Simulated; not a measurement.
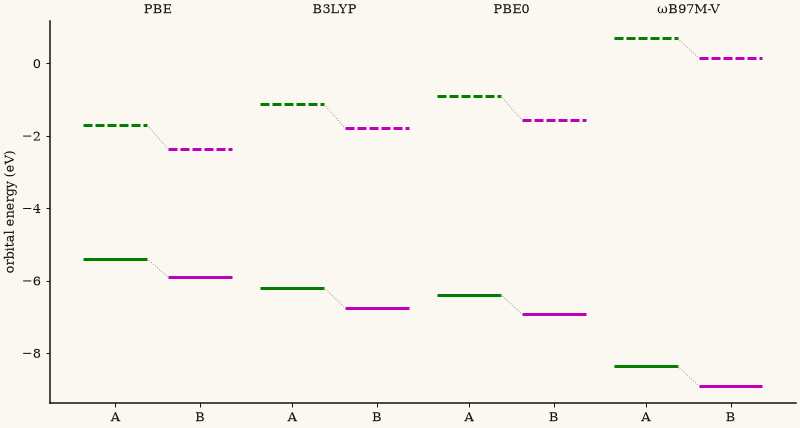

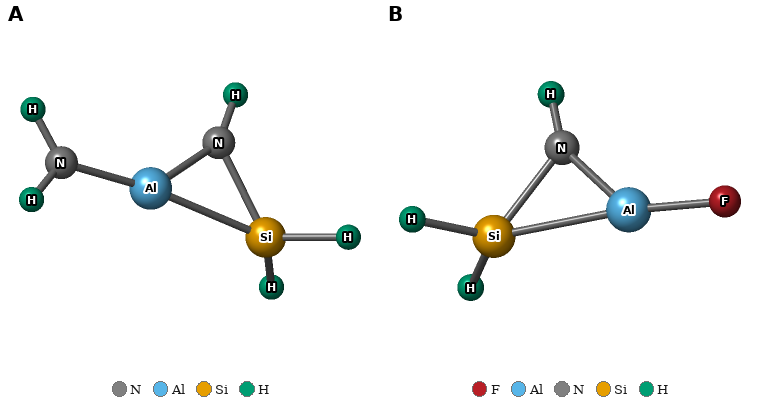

One change: A, AlSiN₂H₅ (SMILES [NH2][Al]1[NH][SiH2]1), becomes B, AlSiNH₃F (SMILES [F][Al]1[NH][SiH2]1). NH₂ on Al is replaced by F. HOMO (solid) and LUMO (dashed) computed in def2-TZVPP at PBE0-D4/def2-TZVP geometries, both minima by their frequencies, gas phase. Empty levels above zero depend strongly on the basis.

Question: What does the change do to HOMO and LUMO?

Answer: PBE: the HOMO falls by 0.52 eV, the LUMO falls by 0.68 eV, and the separation goes from 3.69 to 3.54 eV. B3LYP: the HOMO falls by 0.55 eV, the LUMO falls by 0.67 eV, and the separation goes from 5.08 to 4.96 eV. PBE0: the HOMO falls by 0.54 eV, the LUMO falls by 0.66 eV, and the separation goes from 5.48 to 5.37 eV. ωB97M-V: the HOMO falls by 0.54 eV, the LUMO falls by 0.56 eV, and the separation goes from 9.05 to 9.04 eV.

Question: Do the functionals agree on the effect?

Answer: They agree on the direction for both levels; the HOMO shift lies between −0.55 and −0.52 eV and the LUMO shift between −0.68 and −0.56 eV, while the separations themselves differ by up to 5.5 eV between functionals.
